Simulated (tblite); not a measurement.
Run report: C₄H₅CuF (charge +1), frequency calculation

- system: C₄H₅CuF, charge +1
- method: GFN2-xTB harmonic vibrations, gas phase (tblite 0.8.0)

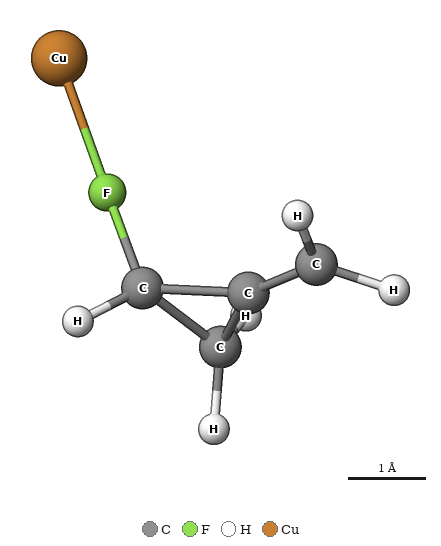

*The structure as given in the input (ball-and-stick view, seen at a tilt). Sticks mark near contacts.*

Bond lengths as drawn: Cu–F 1.94 Å, C–C 1.31 to 1.50 Å, C–F 1.47 Å and C–H 1.08 Å.

### The input
```
{"job": {"kind": "ir", "xc": "GFN2-xTB", "basis": "xTB"}, "charge": 1, "multiplicity": 1}
C      1.697177     0.215703     0.151856
C      0.394030     0.135495     0.233352
C     -0.884238    -0.431151    -0.211579
C     -0.832314     0.625992     0.855543
F     -1.304077     1.959104     0.468256
H      2.264739     0.907165     0.752060
H      2.251512    -0.421826    -0.516009
H     -1.176325    -1.428945     0.084031
H     -1.249929    -0.149121    -1.188946
H     -1.127745     0.474814     1.882421
Cu    -1.718771     3.827688     0.140656
```

The first line tells a small driver script what to run in tblite; the rest is the geometry in Å.

Run on 1 CPU thread, shared host.

Launch command:
```bash
OMP_NUM_THREADS=1 python <driver script> task.json out
```

### The program's output
```
mode    cm-1     km/mol
  1     -14.6      4.29
  2     -13.5      5.59
  3     180.9      6.39
  4     216.5     12.99
  5     325.6      0.36
  6     371.7     19.57
  7     450.8      6.09
  8     639.4    110.20
  9     715.8    121.74
 10     825.6     14.23
 11     899.9      5.98
 12     913.8     24.12
 13     943.7     54.05
 14     978.6     14.05
 15    1015.6     15.17
 16    1062.1     13.66
 17    1085.5     11.93
 18    1150.6      6.63
 19    1217.2     23.08
 20    1378.7     22.91
 21    1404.0      8.93
 22    1872.2     10.81
 23    3072.7      0.25
 24    3078.0      0.78
 25    3086.4      0.16
 26    3100.8      0.73
 27    3127.6      2.15
ZPE 198.232  H(298)-E 220.206  G(298)-E 110.578 kJ/mol  S 367.69 J/(mol K)
```

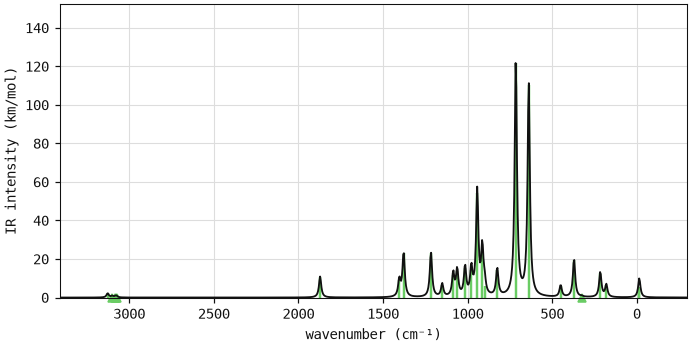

*Harmonic infrared spectrum, unscaled: sticks (degenerate modes added up, dark ones marked on the axis) with a Lorentzian envelope of 16 cm⁻¹ full width, scaled to the tallest stick; imaginary modes are drawn at negative wavenumbers.*

27 modes from 15i to 3128 cm⁻¹, 2 imaginary beyond 8i (15i, 14i cm⁻¹): not a minimum. The strongest line is at 716 cm⁻¹ (122 km/mol).

### Results in brief

```json
{"quantity": "outcome", "value": "converged"}
{"quantity": "total energy", "value": "−522.8022 eV"}
{"quantity": "zero-point energy", "value": "47.3790 kcal/mol"}
{"quantity": "wall time", "value": "0.52 s"}
{"quantity": "peak memory", "value": "0.63 GiB"}
```

Hardware used: one thread of Arm Neoverse N1. The machine was shared with other jobs.
